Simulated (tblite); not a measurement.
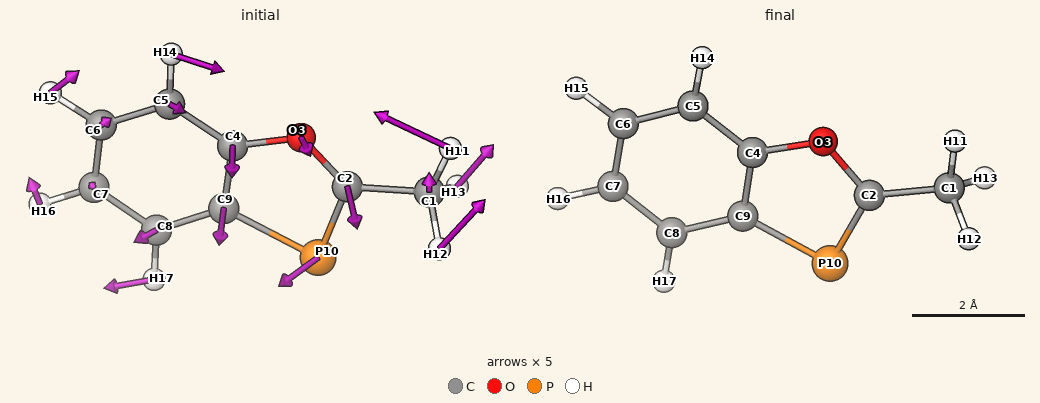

The structure of C$_{8}$H$_{7}$OP before (left) and after (right) a relaxation, at one scale. The purple arrows give the displacements, 5 times their true length.

The picture is a ball-and-stick view, seen at a tilt.

Theory: GFN2-xTB geometry optimisation, gas phase in tblite 0.8.0. 

Question: Describe what moved and what it gained.

Answer: The atom that moves furthest after the best rigid fit is H11 (0.31 Å). Largest moves by element: H 0.31 Å, P 0.21 Å, C 0.18 Å, O 0.10 Å. Some distances before and after: C9–P10 1.912 → 1.787 Å, C2–O3 1.279 → 1.350 Å, O3–C4 1.300 → 1.346 Å, C2–P10 1.679 → 1.714 Å. Bond angles that change, for instance: C1–C2–P10 111.8° → 127.9°, C1–C2–O3 127.6° → 115.4°, O3–C4–C5 130.5° → 124.0°. Over 27 geometry steps the energy falls by 0.757 eV.

Time and hardware: the GFN2-xTB geometry optimisation behind this (17 atoms in its input) took 0.18 s of wall time on one thread of Arm Neoverse V2, with a peak memory of 0.18 GiB. The host was shared with other jobs, which can slow a run.
